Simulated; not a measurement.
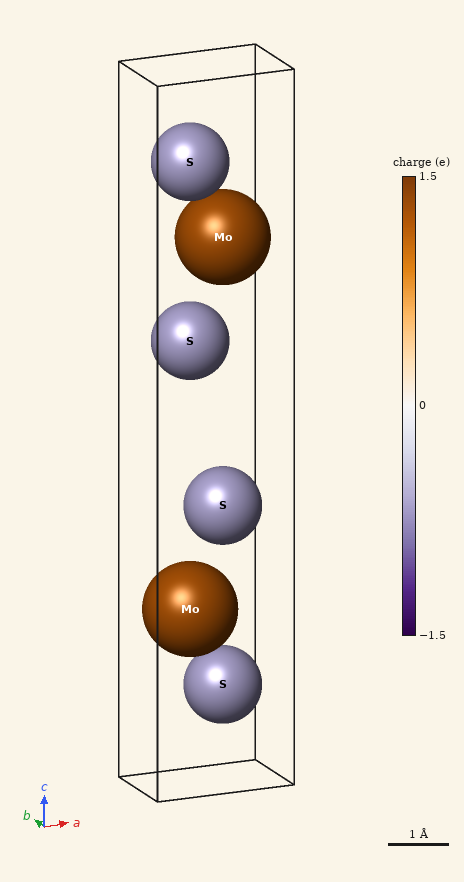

Structure drawing (spheres-only), viewed slightly off an axis. The outline marks the simulation cell. The atoms of this MoS2 cell are coloured by their Bader charge.

Computed with DFT, PAW plane waves, r2SCAN, spin-orbit. Settings: 500 eV cutoff, a 9×9×2 k-point grid, cold smearing of 0.011 eV, no moments seeded, so the run stays non-magnetic, spinor wavefunctions. The pressure of the cell is 12 GPa.

### Describe the charge distribution among the elements.

Most positive: Mo; most negative: S. Charges: about Mo +1.3 e; S -0.7 e.

The picture shows a generated cell, made by putting these elements into a known structure type (the compound may or may not exist in this form); the geometry isn't optimised. It was run through an electronic-structure code as a DFT input.

At this level of theory the cell isn't at rest (compressed, at 12 GPa and forces up to 1.0 eV/Å), so its distances can differ from those at equilibrium, the more so the softer the solid.

The run behind this (6 atoms in its input) took 2 min (wall time) on 2 threads (processor not recorded). The program was a development build.
